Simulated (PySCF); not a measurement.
Atomic calculation for Mo⁺

System: Mo⁺, configuration 1s2 2s2 2p6 3s2 3p6 3d10 4s2 4p6 4d5, multiplicity 6.
Method: unrestricted PBE, aug-cc-pVTZ-PP plus 1 even-tempered diffuse shell per l with ECP28, scalar-relativistic core potential (PySCF).

Input file:
```python
from pyscf import gto, scf, dft, mp, cc
import basis_set_exchange as bse
txt = bse.get_basis("aug-cc-pVTZ-PP", elements=["Mo"], fmt="nwchem", header=False, augment_diffuse=1)
cut = txt.index("\nECP")
mol = gto.M(atom="Mo 0 0 0", charge=1, spin=5, symmetry="D2h",
            basis=gto.basis.parse(txt[:cut]),
            ecp={"Mo": gto.basis.parse_ecp(txt[cut:])})
mf = dft.UKS(mol, xc="PBE")
mf.irrep_nelec = {'Ag': (3, 1), 'B1g': (1, 0), 'B2g': (1, 0), 'B3g': (1, 0), 'B1u': (1, 1), 'B2u': (1, 1), 'B3u': (1, 1)}
mf.kernel()
```

The script is an equivalent of what the driver set up; the driver started from orbitals of its own, so the log can be shorter than this script's would be, and it computed the properties (radii, ⟨L²⟩, response) afterwards. It held the occupations shell by shell, which the script's counts by irreducible representation don't always enforce.

Launched within a batch (the task file carries these settings):
```bash
OMP_NUM_THREADS=1 python <driver script> TASK.json OUT
```

Output (extracts):
```
damping factor = 0
level_shift factor = 0
DIIS = <class 'pyscf.scf.diis.CDIIS'>
diis_start_cycle = 1
diis_space = 10
diis_damp = 0
SCF conv_tol = 1e-09
SCF conv_tol_grad = None
number electrons alpha = 9  beta = 4
XC functionals = PBE
    J. P. Perdew, K. Burke, and M. Ernzerhof.,  Phys. Rev. Lett. 77, 3865 (1996)
    J. P. Perdew, K. Burke, and M. Ernzerhof.,  Phys. Rev. Lett. 78, 1396 (1997)
    J. P. Perdew, K. Burke, and M. Ernzerhof.,  Phys. Rev. Lett. 77, 3865 (1996)
    J. P. Perdew, K. Burke, and M. Ernzerhof.,  Phys. Rev. Lett. 78, 1396 (1997)
cycle= 1 E= -67.618156217327  delta_E= -0.00416  |g|= 0.0341  |ddm|= 0.246
cycle= 2 E= -67.6180839872299  delta_E= 7.22e-05  |g|= 0.0414  |ddm|= 0.0728
cycle= 3 E= -67.6187704133719  delta_E= -0.000686  |g|= 0.00223  |ddm|= 0.0494
cycle= 4 E= -67.6187730065388  delta_E= -2.59e-06  |g|= 5.44e-05  |ddm|= 0.00217
cycle= 5 E= -67.6187730079762  delta_E= -1.44e-09  |g|= 3.18e-07  |ddm|= 0.000138
cycle= 6 E= -67.6187730079763  delta_E= -9.95e-14  |g|= 1.3e-08  |ddm|= 1.22e-06
converged SCF energy = -67.6187730079763  <S^2> = 8.7504237  2S+1 = 6.0001412
```

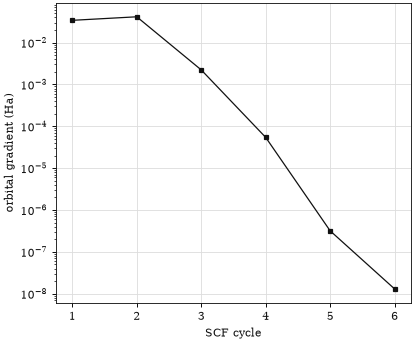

Fig. 1: Convergence: orbital gradient against the SCF cycle. The residual falls almost steadily, with no more than small rises or pauses. It goes from 0.034 to 1.3×10⁻⁸ in 6 steps.

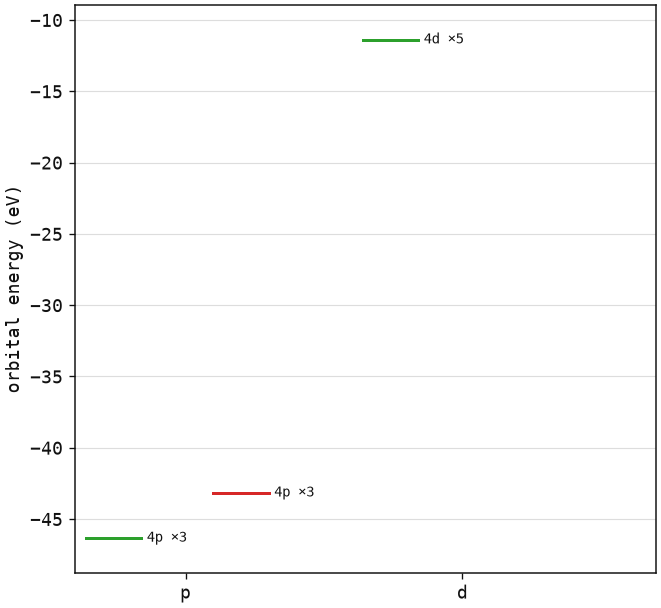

Fig. 2: Orbital energies of the mean field, from the top down to −46.3 eV, by angular momentum, α spin at the left of each column and β at the right; ×n counts the orbitals under one label. The highest filled orbital is 4d α at −11.4 eV, the lowest empty one s α at −10.5 eV.

Key numbers:

- outcome: converged
- total energy (valence electrons, under a core potential): −67.618773 hartree
- ⟨S²⟩: 8.750
- SCF iterations: 6
- hardware: 1 CPU thread, shared host
- CPU time: 1.3 s (integrals apart)
